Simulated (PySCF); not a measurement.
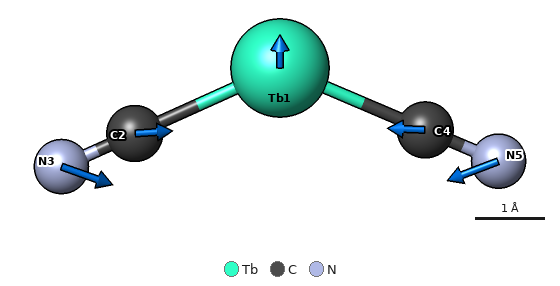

A relaxation of TbC₂N₂ (charge +2). The starting structure is drawn; blue arrows show the displacements, at their true length. The two geometries are superimposed by the best rigid fit.

The picture is a ball-and-stick view, seen at a tilt.

Theory: RKS PBE0, Tb lcecp-2-SVP with ECP53, C def2-SVP, N def2-SVP; non-relativistic Hamiltonian with scalar-relativistic core potentials; density fitting in PySCF 2.14.0. Settings: symmetry kept (C2v).

Atoms of which element are displaced furthest, and by how much?

Nitrogen: up to 0.82 Å, against 0.57 Å for carbon.

Describe the change and its energy.

The largest moves after the best rigid fit, 0.82 Å, are those of N3 and N5. By element the largest moves are N 0.82 Å, C 0.57 Å, Tb 0.51 Å. Among the contacts that change: Tb1–C2 2.318 → 2.106 Å, C2–N3 1.170 → 1.181 Å. Bond angles that change, for instance: C2–Tb1–C4 131.8° → 94.7°. After 14 geometry steps the energy has fallen by 24.3 kcal/mol. Largest force component: 3.8 eV/Å at the start, 0.022 eV/Å at the end. Cost: 81 s on 2 threads of Arm Neoverse V1 (shared host), peak memory 0.68 GiB.
